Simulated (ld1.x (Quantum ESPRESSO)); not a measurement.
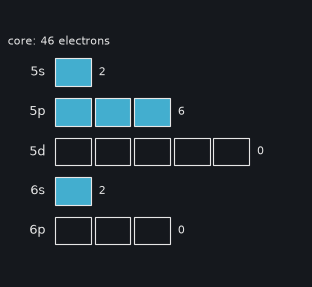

*The valence shells of the reference configuration: a box for each of the 2l + 1 orbitals, shaded by the share of the shell that is filled, with the electron count at the right.*

## Ba: pseudopotential generation (part 1 of 2)

Barium (Ba, Z = 56), core [Kr] 4d10, reference valence 5s2 5p6 5d0 6s2 6p0, valence charge 10. Computed at this level: TM potential, PBE, scalar-relativistic, made with ld1.x (Quantum ESPRESSO) 7.5.

### Output
```
     Program LD1 v.7.5
     --------------------------- All-electron run ----------------------------

     Ba
     scalar relativistic calculation

     atomic number is 56.00
     dft =PBE   lsd =0 sic =0 latt =0  beta=0.20 tr2=1.0E-14
     Exchange-correlation= PBE
                           (   1   4   3   4   0   0   0)
     mesh =1251 r(mesh) =  99.44933 a.u. xmin = -7.00 dx = 0.01250
     1 Ry =  13.60569312 eV, c = 137.03599908

     n l     nl                  e(Ry)          e(Ha)          e(eV)
     1 0     1S 1( 2.00)     -2738.5853     -1369.2927    -37260.3516
     2 0     2S 1( 2.00)      -432.8599      -216.4299     -5889.3583
     2 1     2P 1( 6.00)      -388.1370      -194.0685     -5280.8732
     3 0     3S 1( 2.00)       -91.3707       -45.6853     -1243.1616
     3 1     3P 1( 6.00)       -77.0351       -38.5175     -1048.1154
     4 0     4S 1( 2.00)       -17.9264        -8.9632      -243.9009
     4 1     4P 1( 6.00)       -13.3031        -6.6515      -180.9974
     3 2     3D 1(10.00)       -56.2210       -28.1105      -764.9254
     5 0     5S 1( 2.00)        -2.4750        -1.2375       -33.6742
     5 1     5P 1( 6.00)        -1.3771        -0.6885       -18.7362
     4 2     4D 1(10.00)        -6.5915        -3.2957       -89.6816
     5 2     5D 1( 0.00)        -0.1483        -0.0742        -2.0184
     6 0     6S 1( 2.00)        -0.2374        -0.1187        -3.2298
     6 1     6P 1( 0.00)        -0.0914        -0.0457        -1.2431

     final scf error:  4.6E-15 reached in  24 iterations

     Etot =  -16271.136493 Ry,   -8135.568246 Ha, -221380.089882 eV

     Ekin =   17177.543448 Ry,    8588.771724 Ha,  233712.384758 eV
     Encl =  -39371.507813 Ry,  -19685.753907 Ha, -535676.653095 eV
     Eh   =    6317.763271 Ry,    3158.881635 Ha,   85957.548284 eV
     Exc  =    -394.935398 Ry,    -197.467699 Ha,   -5373.369828 eV

     normalization and overlap integrals

     s(1S/1S) =  1.000000  <r> =   0.0256  <r2> =    0.0009  r(max) =   0.0164
     s(2S/2S) =  1.000000  <r> =   0.1097  <r2> =    0.0142  r(max) =   0.0930
     s(2P/2P) =  1.000000  <r> =   0.0962  <r2> =    0.0113  r(max) =   0.0742
     s(3S/3S) =  1.000000  <r> =   0.2919  <r2> =    0.0974  r(max) =   0.2657
     s(3P/3P) =  1.000000  <r> =   0.2899  <r2> =    0.0975  r(max) =   0.2591
     s(4S/4S) =  1.000000  <r> =   0.6739  <r2> =    0.5124  r(max) =   0.6217
     s(4P/4P) =  1.000000  <r> =   0.7155  <r2> =    0.5822  r(max) =   0.6535
     s(3D/3D) =  1.000000  <r> =   0.2666  <r2> =    0.0839  r(max) =   0.2148
     s(5S/5S) =  1.000000  <r> =   1.6386  <r2> =    3.0189  r(max) =   1.4728
     s(5P/5P) =  1.000000  <r> =   1.9202  <r2> =    4.1873  r(max) =   1.6689
     s(4D/4D) =  1.000000  <r> =   0.8004  <r2> =    0.7442  r(max) =   0.6957
     s(5D/5D) =  1.000000  <r> =   3.5600  <r2> =   15.5520  r(max) =   2.4897
     s(6S/6S) =  1.000000  <r> =   4.7902  <r2> =   25.9466  r(max) =   4.1564
     s(6P/6P) =  1.000000  <r> =   6.4470  <r2> =   47.4223  r(max) =   5.4040

     ------------------------ End of All-electron run ------------------------

     --------------------- Generating NC pseudopotential ---------------------

      Generating local pot.: lloc=1, matching radius rcloc =   3.1000

      Wfc   5S  rcut= 1.963  Using Troullier-Martins method

      Wfc   5D  rcut= 3.079  Using Troullier-Martins method

     ------------------- End of pseudopotential generation -------------------

     --------------------------- All-electron run ----------------------------

     Ba
     scalar relativistic calculation

     atomic number is 56.00
     dft =PBE   lsd =0 sic =0 latt =0  beta=0.20 tr2=1.0E-14
     Exchange-correlation= PBE
                           (   1   4   3   4   0   0   0)
     mesh =1251 r(mesh) =  99.44933 a.u. xmin = -7.00 dx = 0.01250
     1 Ry =  13.60569312 eV, c = 137.03599908

     n l     nl                  e(Ry)          e(Ha)          e(eV)
     1 0     1S 1( 2.00)     -2738.5853     -1369.2927    -37260.3516
     2 0     2S 1( 2.00)      -432.8599      -216.4299     -5889.3583
     2 1     2P 1( 6.00)      -388.1370      -194.0685     -5280.8732
     3 0     3S 1( 2.00)       -91.3707       -45.6853     -1243.1616
     3 1     3P 1( 6.00)       -77.0351       -38.5175     -1048.1154
     4 0     4S 1( 2.00)       -17.9264        -8.9632      -243.9009
     4 1     4P 1( 6.00)       -13.3031        -6.6515      -180.9974
     3 2     3D 1(10.00)       -56.2210       -28.1105      -764.9254
     5 0     5S 1( 2.00)        -2.4750        -1.2375       -33.6742
     5 1     5P 1( 6.00)        -1.3771        -0.6885       -18.7362
     4 2     4D 1(10.00)        -6.5915        -3.2957       -89.6816
     5 2     5D 1( 0.00)        -0.1483        -0.0742        -2.0184
     6 0     6S 1( 2.00)        -0.2374        -0.1187        -3.2298
     6 1     6P 1( 0.00)        -0.0914        -0.0457        -1.2431

     final scf error:  4.6E-15 reached in  24 iterations

     Etot =  -16271.136493 Ry,   -8135.568246 Ha, -221380.089882 eV

     Ekin =   17177.543448 Ry,    8588.771724 Ha,  233712.384758 eV
     Encl =  -39371.507813 Ry,  -19685.753907 Ha, -535676.653095 eV
     Eh   =    6317.763271 Ry,    3158.881635 Ha,   85957.548284 eV
     Exc  =    -394.935398 Ry,    -197.467699 Ha,   -5373.369828 eV

     normalization and overlap integrals

     s(1S/1S) =  1.000000  <r> =   0.0256  <r2> =    0.0009  r(max) =   0.0164
     s(2S/2S) =  1.000000  <r> =   0.1097  <r2> =    0.0142  r(max) =   0.0930
     s(2P/2P) =  1.000000  <r> =   0.0962  <r2> =    0.0113  r(max) =   0.0742
     s(3S/3S) =  1.000000  <r> =   0.2919  <r2> =    0.0974  r(max) =   0.2657
     s(3P/3P) =  1.000000  <r> =   0.2899  <r2> =    0.0975  r(max) =   0.2591
     s(4S/4S) =  1.000000  <r> =   0.6739  <r2> =    0.5124  r(max) =   0.6217
     s(4P/4P) =  1.000000  <r> =   0.7155  <r2> =    0.5822  r(max) =   0.6535
     s(3D/3D) =  1.000000  <r> =   0.2666  <r2> =    0.0839  r(max) =   0.2148
     s(5S/5S) =  1.000000  <r> =   1.6386  <r2> =    3.0189  r(max) =   1.4728
     s(5P/5P) =  1.000000  <r> =   1.9202  <r2> =    4.1873  r(max) =   1.6689
     s(4D/4D) =  1.000000  <r> =   0.8004  <r2> =    0.7442  r(max) =   0.6957
     s(5D/5D) =  1.000000  <r> =   3.5600  <r2> =   15.5520  r(max) =   2.4897
     s(6S/6S) =  1.000000  <r> =   4.7902  <r2> =   25.9466  r(max) =   4.1564
     s(6P/6P) =  1.000000  <r> =   6.4470  <r2> =   47.4223  r(max) =   5.4040

     ------------------------ End of All-electron run ------------------------

     Computing logarithmic derivative in   3.33982

       Warning: n=1, l=0 expected 0 nodes, found 1
       Setting wfc to zero for this iteration
       (This warning will only be printed once per wavefunction)

       Warning: n=3, l=1 expected 1 nodes, found 0
       Setting wfc to zero for this iteration
       (This warning will only be printed once per wavefunction)

     Computing logarithmic derivative in   3.33982
     Computing the partial wave expansion
     R is outside the sphere for l=    0 j= 0.00
       no projector for channel:   1
     R is outside the sphere for l=    2 j= 0.00

     ---------------------- Testing the pseudopotential ----------------------

     Ba
     scalar relativistic calculation

     atomic number is 56.00   valence charge is 10.00
     dft =PBE   lsd =0 sic =0 latt =0  beta=0.20 tr2=1.0E-14
     mesh =1251 r(mesh) =  99.44933 xmin = -7.00 dx = 0.01250

     n l     nl             e AE (Ry)        e PS (Ry)    De AE-PS (Ry)
     1 0     5S   1( 2.00)       -2.47501       -2.47501        0.00001
     2 1     5P   1( 6.00)       -1.37708       -1.37708        0.00000
     3 2     5D   1( 0.00)       -0.14835       -0.14835       -0.00000
     2 0     6S   1( 2.00)       -0.23738       -0.23783        0.00045
     3 1     6P   1( 0.00)       -0.09137       -0.09137        0.00000

     eps = 4.3E-15  iter = 22

     Etot =  -16271.136493 Ry,   -8135.568246 Ha, -221380.089882 eV
     Etotps =   -51.248636 Ry,     -25.624318 Ha,    -697.273209 eV

     Ekin =      12.169849 Ry,       6.084924 Ha,     165.579227 eV
     Encl =     -95.730398 Ry,     -47.865199 Ha,   -1302.478417 eV
     Ehrt =      39.640455 Ry,      19.820227 Ha,     539.335865 eV
     Ecxc =      -7.028559 Ry,      -3.514280 Ha,     -95.628418 eV
     Epseu=      -0.299982 Ry,      -0.149991 Ha,      -4.081466 eV

     ---------------------- End of pseudopotential test ----------------------
```

### Output of the test run (extracts)
```
     ---------------------- Testing the pseudopotential ----------------------

     Ba
     scalar relativistic calculation

     atomic number is 56.00   valence charge is 10.00
     dft =PBE   lsd =0 sic =0 latt =0  beta=0.20 tr2=1.0E-14
     mesh =1251 r(mesh) =  99.44933 xmin = -7.00 dx = 0.01250

     n l     nl             e AE (Ry)        e PS (Ry)    De AE-PS (Ry)
     1 0     5S   1( 2.00)       -2.47501       -2.47501        0.00001
     2 1     5P   1( 6.00)       -1.37708       -1.37708        0.00000
     3 2     5D   1( 0.00)       -0.14835       -0.14835       -0.00000
     2 0     6S   1( 2.00)       -0.23738       -0.23783        0.00045
     3 1     6P   1( 0.00)       -0.09137       -0.09137        0.00000

     eps = 5.2E-15  iter = 22

     Etot =  -16271.136493 Ry,   -8135.568246 Ha, -221380.089881 eV
     Etotps =   -51.248636 Ry,     -25.624318 Ha,    -697.273209 eV

     Ekin =      12.169849 Ry,       6.084924 Ha,     165.579227 eV
     Encl =     -95.730398 Ry,     -47.865199 Ha,   -1302.478417 eV
     Ehrt =      39.640455 Ry,      19.820227 Ha,     539.335865 eV
     Ecxc =      -7.028559 Ry,      -3.514280 Ha,     -95.628418 eV
     Epseu=      -0.299982 Ry,      -0.149991 Ha,      -4.081466 eV

     ---------------------- End of pseudopotential test ----------------------

     ---------------------- Testing the pseudopotential ----------------------

     Ba
     scalar relativistic calculation

     atomic number is 56.00   valence charge is 10.00
     dft =PBE   lsd =0 sic =0 latt =0  beta=0.20 tr2=1.0E-14
     mesh =1251 r(mesh) =  99.44933 xmin = -7.00 dx = 0.01250

     n l     nl             e AE (Ry)        e PS (Ry)    De AE-PS (Ry)
     1 0     5S   1( 2.00)       -2.89147       -2.89034       -0.00113
     2 1     5P   1( 6.00)       -1.79045       -1.78968       -0.00077
     3 2     5D   1( 0.00)       -0.51980       -0.51961       -0.00019
     2 0     6S   1( 1.00)       -0.55743       -0.55749        0.00006
     3 1     6P   1( 0.00)       -0.36654       -0.36654        0.00000

     eps = 3.2E-15  iter = 18

     Etot =  -16270.742401 Ry,   -8135.371201 Ha, -221374.727994 eV
     Etotps =   -50.854140 Ry,     -25.427070 Ha,    -691.905825 eV
     dEtot_ae =       0.394091 Ry
     dEtot_ps =       0.394495 Ry,   Delta E=      -0.000404 Ry

     Ekin =      11.982273 Ry,       5.991136 Ha,     163.027124 eV
     Encl =     -91.564902 Ry,     -45.782451 Ha,   -1245.803956 eV
     Ehrt =      35.775559 Ry,      17.887780 Ha,     486.751277 eV
     Ecxc =      -6.764794 Ry,      -3.382397 Ha,     -92.039715 eV
     Epseu=      -0.282276 Ry,      -0.141138 Ha,      -3.840555 eV

     ---------------------- End of pseudopotential test ----------------------

     ---------------------- Testing the pseudopotential ----------------------

     Ba
     scalar relativistic calculation

     atomic number is 56.00   valence charge is 10.00
     dft =PBE   lsd =0 sic =0 latt =0  beta=0.20 tr2=1.0E-14
     mesh =1251 r(mesh) =  99.44933 xmin = -7.00 dx = 0.01250

     n l     nl             e AE (Ry)        e PS (Ry)    De AE-PS (Ry)
     1 0     5S   1( 2.00)       -3.37958       -3.37385       -0.00573  !
     2 1     5P   1( 6.00)       -2.27161       -2.26711       -0.00450
     3 2     5D   1( 0.00)       -0.94884       -0.94657       -0.00226
     2 0     6S   1( 0.00)       -0.90720       -0.90477       -0.00243
     3 1     6P   1( 0.00)       -0.65975       -0.65975        0.00000

     eps = 8.0E-16  iter = 20

     Etot =  -16270.008742 Ry,   -8135.004371 Ha, -221364.746053 eV
     Etotps =   -50.121298 Ry,     -25.060649 Ha,    -681.934998 eV
     dEtot_ae =       1.127751 Ry
     dEtot_ps =       1.127338 Ry,   Delta E=       0.000413 Ry

     Ekin =      11.619345 Ry,       5.809672 Ha,     158.089238 eV
     Encl =     -86.695890 Ry,     -43.347945 Ha,   -1179.557677 eV
     Ehrt =      31.692516 Ry,      15.846258 Ha,     431.198648 eV
     Ecxc =      -6.493021 Ry,      -3.246510 Ha,     -88.342049 eV
     Epseu=      -0.244248 Ry,      -0.122124 Ha,      -3.323158 eV

     ---------------------- End of pseudopotential test ----------------------

     ---------------------- Testing the pseudopotential ----------------------

     Ba
     scalar relativistic calculation

     atomic number is 56.00   valence charge is 10.00
     dft =PBE   lsd =0 sic =0 latt =0  beta=0.20 tr2=1.0E-14
     mesh =1251 r(mesh) =  99.44933 xmin = -7.00 dx = 0.01250

     n l     nl             e AE (Ry)        e PS (Ry)    De AE-PS (Ry)
     1 0     5S   1( 2.00)       -2.67327       -2.67300       -0.00027
     2 1     5P   1( 6.00)       -1.57418       -1.57403       -0.00014
     3 2     5D   1( 0.00)       -0.32586       -0.32590        0.00004
     2 0     6S   1( 1.50)       -0.39253       -0.39294        0.00040
     3 1     6P   1( 0.00)       -0.22389       -0.22389        0.00000

     eps = 2.6E-15  iter = 20

     Etot =  -16270.979487 Ry,   -8135.489744 Ha, -221377.953717 eV
     Etotps =   -51.091391 Ry,     -25.545695 Ha,    -695.133784 eV
     dEtot_ae =       0.157005 Ry
     dEtot_ps =       0.157245 Ry,   Delta E=      -0.000240 Ry

     Ekin =      12.096248 Ry,       6.048124 Ha,     164.577839 eV
     Encl =     -93.746207 Ry,     -46.873104 Ha,   -1275.482128 eV
     Ehrt =      37.751425 Ry,      18.875712 Ha,     513.634298 eV
     Ecxc =      -6.899605 Ry,      -3.449802 Ha,     -93.873906 eV
     Epseu=      -0.293251 Ry,      -0.146626 Ha,      -3.989887 eV

     ---------------------- End of pseudopotential test ----------------------

     ---------------------- Testing the pseudopotential ----------------------

     Ba
     scalar relativistic calculation

     atomic number is 56.00   valence charge is 10.00
     dft =PBE   lsd =0 sic =0 latt =0  beta=0.20 tr2=1.0E-14
     mesh =1251 r(mesh) =  99.44933 xmin = -7.00 dx = 0.01250

     n l     nl             e AE (Ry)        e PS (Ry)    De AE-PS (Ry)
     1 0     5S   1( 2.00)       -2.63779       -3.37385        0.73606  !
     2 1     5P   1( 6.00)       -1.53512       -2.26711        0.73199  !
     3 2     5D   1( 0.00)       -0.26249       -0.26249        0.00000
     2 0     6S   1( 0.00)       -0.31598       -0.31598        0.00000
     3 1     6P   1( 2.00)       -0.15757       -0.15757        0.00000

     eps = 6.9E-15  iter = 37

     Etot =  -16270.832147 Ry,   -8135.416073 Ha, -221375.949044 eV
     Etotps =   -50.436430 Ry,     -25.218215 Ha,    -686.222584 eV
     dEtot_ae =       0.304346 Ry
     dEtot_ps =       0.812206 Ry,   Delta E=      -0.507860 Ry

     Ekin =      11.304213 Ry,       5.652106 Ha,     153.801652 eV
     Encl =     -86.695890 Ry,     -43.347945 Ha,   -1179.557677 eV
     Ehrt =      31.692516 Ry,      15.846258 Ha,     431.198648 eV
     Ecxc =      -6.493021 Ry,      -3.246510 Ha,     -88.342049 eV
     Epseu=      -0.244248 Ry,      -0.122124 Ha,      -3.323158 eV

     ---------------------- End of pseudopotential test ----------------------

     ---------------------- Testing the pseudopotential ----------------------

     Ba
     scalar relativistic calculation

     atomic number is 56.00   valence charge is 10.00
     dft =PBE   lsd =0 sic =0 latt =0  beta=0.20 tr2=1.0E-14
     mesh =1251 r(mesh) =  99.44933 xmin = -7.00 dx = 0.01250

     n l     nl             e AE (Ry)        e PS (Ry)    De AE-PS (Ry)
     1 0     5S   1( 2.00)       -2.38248       -2.38252        0.00003
     2 1     5P   1( 6.00)       -1.29245       -1.29224       -0.00021
     3 2     5D   1( 1.00)       -0.09938       -0.09904       -0.00034
     2 0     6S   1( 1.00)       -0.20491       -0.20543        0.00052
     3 1     6P   1( 0.00)       -0.07404       -0.07404        0.00000

     eps = 3.6E-15  iter = 36

     Etot =  -16271.038618 Ry,   -8135.519309 Ha, -221378.758235 eV
     Etotps =   -51.149919 Ry,     -25.574960 Ha,    -695.930106 eV
     dEtot_ae =       0.097874 Ry
     dEtot_ps =       0.098716 Ry,   Delta E=      -0.000842 Ry

     Ekin =      12.526809 Ry,       6.263404 Ha,     170.435914 eV
     Encl =     -96.759820 Ry,     -48.379910 Ha,   -1316.484415 eV
     Ehrt =      40.443558 Ry,      20.221779 Ha,     550.262637 eV
     Ecxc =      -7.148459 Ry,      -3.574229 Ha,     -97.259734 eV
     Epseu=      -0.212007 Ry,      -0.106004 Ha,      -2.884508 eV

     ---------------------- End of pseudopotential test ----------------------

     ---------------------- Testing the pseudopotential ----------------------

     Ba
     scalar relativistic calculation

     atomic number is 56.00   valence charge is 10.00
     dft =PBE   lsd =0 sic =0 latt =0  beta=0.20 tr2=1.0E-14
     mesh =1251 r(mesh) =  99.44933 xmin = -7.00 dx = 0.01250

     n l     nl             e AE (Ry)        e PS (Ry)    De AE-PS (Ry)
     1 0     5S   1( 1.00)       -3.24599       -4.28281        1.03682  !
     2 1     5P   1( 6.00)       -2.10082       -3.13252        1.03169  !
     3 2     5D   1( 0.00)       -0.71146       -0.71146        0.00000
     2 0     6S   1( 2.00)       -0.66534       -0.66534        0.00000
     3 1     6P   1( 0.00)       -0.43880       -0.24651       -0.19229  !

     eps = 5.2E-15  iter = 29

     Etot =  -16268.284845 Ry,   -8134.142422 Ha, -221341.291238 eV
     Etotps =   -47.627043 Ry,     -23.813522 Ha,    -647.998938 eV
     dEtot_ae =       2.851648 Ry
     dEtot_ps =       3.621592 Ry,   Delta E=      -0.769944 Ry

     Ekin =      10.171562 Ry,       5.085781 Ha,     138.391151 eV
     Encl =     -76.928715 Ry,     -38.464357 Ha,   -1046.668485 eV
     Ehrt =      24.870948 Ry,      12.435474 Ha,     338.386481 eV
     Ecxc =      -5.598761 Ry,      -2.799380 Ha,     -76.175019 eV
     Epseu=      -0.142078 Ry,      -0.071039 Ha,      -1.933065 eV

     ---------------------- End of pseudopotential test ----------------------

     ---------------------- Testing the pseudopotential ----------------------

     Ba
     scalar relativistic calculation

     atomic number is 56.00   valence charge is 10.00
     dft =PBE   lsd =0 sic =0 latt =0  beta=0.20 tr2=1.0E-14
     mesh =1251 r(mesh) =  99.44933 xmin = -7.00 dx = 0.01250

     n l     nl             e AE (Ry)        e PS (Ry)    De AE-PS (Ry)
     1 0     5S   1( 2.00)       -2.55960       -2.89034        0.33074  !
     2 1     5P   1( 6.00)       -1.45946       -1.78968        0.33022  !
     3 2     5D   1( 0.00)       -0.20816       -0.27061        0.06245  !
     2 0     6S   1( 1.00)       -0.27994       -0.55749        0.27755  !
     3 1     6P   1( 1.00)       -0.12773       -0.12773        0.00000

     eps = 2.9E-15  iter = 46

     Etot =  -16270.987348 Ry,   -8135.493674 Ha, -221378.060664 eV
     Etotps =   -50.981874 Ry,     -25.490937 Ha,    -693.643734 eV
     dEtot_ae =       0.149145 Ry
     dEtot_ps =       0.266761 Ry,   Delta E=      -0.117617 Ry

     Ekin =      11.854538 Ry,       5.927269 Ha,     161.289213 eV
     Encl =     -91.564902 Ry,     -45.782451 Ha,   -1245.803952 eV
     Ehrt =      35.775559 Ry,      17.887779 Ha,     486.751275 eV
     Ecxc =      -6.764794 Ry,      -3.382397 Ha,     -92.039715 eV
     Epseu=      -0.282276 Ry,      -0.141138 Ha,      -3.840555 eV

     ---------------------- End of pseudopotential test ----------------------
```

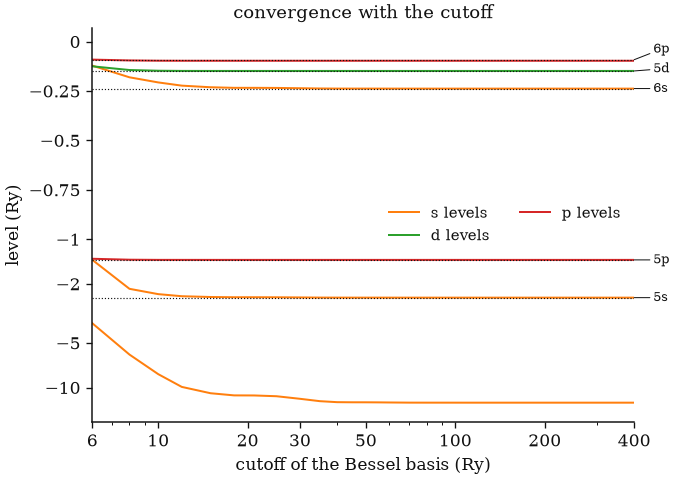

*The pseudo-atom Hamiltonian at the reference potential is diagonalised in spherical Bessel functions (20 bohr box) up to the cutoff. Curves: the lowest levels of each channel that holds a bound state. Dotted lines: the all-electron valence levels.*

- Ghost states: ghost state below the valence levels: s at -172.1 eV. A ghost is a state of the pseudo-atom that lies below a valence level of its channel, or is bound in a channel without one, and matches no all-electron valence level; bound levels above the valence ones can be real empty states. In Ry: s -12.65.
- All-electron valence levels: 5s: -2.48 Ry; 6s: -0.24 Ry; 5d: -0.15 Ry; 5p: -1.38 Ry; 6p: -0.09 Ry.
- Onset of the ghost: the lowest s curve lies clearly below the lowest valence level of its channel already at the lowest cutoff, 6 Ry, and ends at -12.65 Ry.

(Continued in part 2.) Outcome of the run: generated, with a ghost state; ld1.x warns of wrong node counts.

The calculation behind this took 1.7 s of wall time on one thread (processor not recorded).
